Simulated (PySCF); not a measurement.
## Electronic structure of C3H12N2Si2 in real space

```
atom    x (Å)    y (Å)    z (Å)
   C  -2.0742   2.1717  -0.8720
   C  -1.2056   1.1841  -1.0037
   C  -0.6526   0.3717   0.1185
  Si  -1.6458  -1.2696   0.2006
   N   0.7682   0.1657  -0.0845
  Si   1.7782  -0.8627   0.8456
   N   3.3488  -0.4968   0.2250
   H  -2.4552   2.7177  -1.7183
   H  -2.4474   2.4686   0.0951
   H  -0.8386   0.9043  -1.9828
   H  -0.8358   0.9103   1.0640
   H  -1.3765  -1.9503   1.4673
   H  -3.0643  -0.9056   0.1369
   H  -1.2981  -2.1195  -0.9365
   H   1.2137   1.0280  -0.3711
   H   1.8900  -0.5868   2.2853
   H   1.2897  -2.2337   0.6335
   H   3.4693  -0.5283  -0.7750
   H   4.1263  -0.9596   0.6648
```

Geometry: GFN2-xTB.

These are results of CAM-B3LYP/def2-SVPD, SCF density, gas phase in PySCF 2.14.0, not measurements.

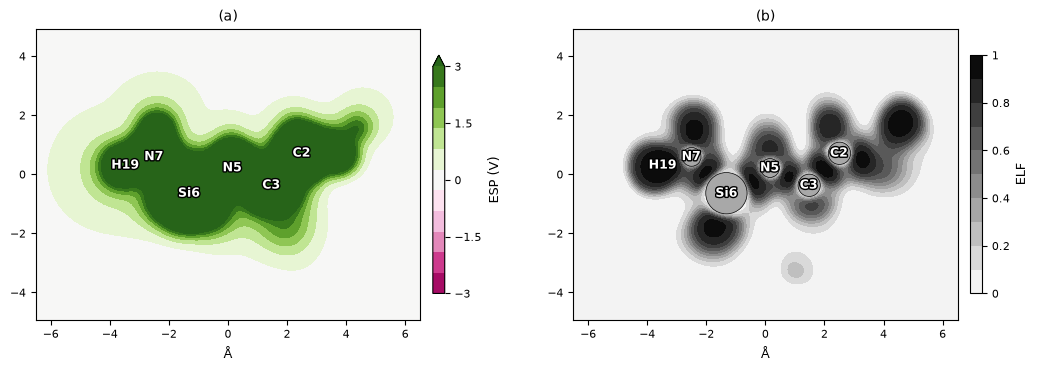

Figure 1. (a) molecular electrostatic potential; (b) ELF on the plane of atoms C2, C3 and N5. Grey discs cover the atomic cores in the ELF map.

### Interpret the plot.

The plane passes through C, N, Si and H nuclei.
C–N (1.45 Å): the ELF peaks at about 0.95 between the atoms: a covalent bond.
Si–N (1.72 Å): the ELF peaks at about 0.90 between the atoms: a shared but strongly polarised pair.
N–H (1.01 Å): the ELF climbs to about 1 towards the hydrogen, as it does in any bond to H (a covalent bond by its length).
C–C (1.49 Å): the ELF peaks at about 0.95 between the atoms: a shared electron pair.
The potential has no marked negative region in this plane.

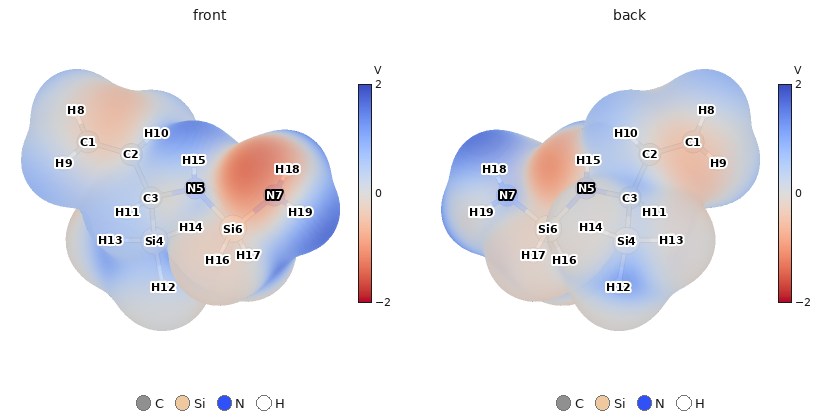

Figure 2. The molecular electrostatic potential painted on the density surface at 0.002 e/bohr³, seen from the front and from behind; red is negative and blue positive.

### Where is the surface potential most negative and most positive?

The most negative region (about −1.3 V) lies over N7, the most positive (about +1.5 V) over H18 and H19. N7 is a likely acceptor of a hydrogen bond.

### How polar is the molecule by this calculation?

Its dipole moment is 0.75 D.

Time and hardware: the TDDFT CAM-B3LYP/def2-SVPD run behind this (19 atoms in its input) needed 2.3 min on one thread of Arm Neoverse N1, with a peak memory of 1.2 GiB. The host was shared with other jobs.
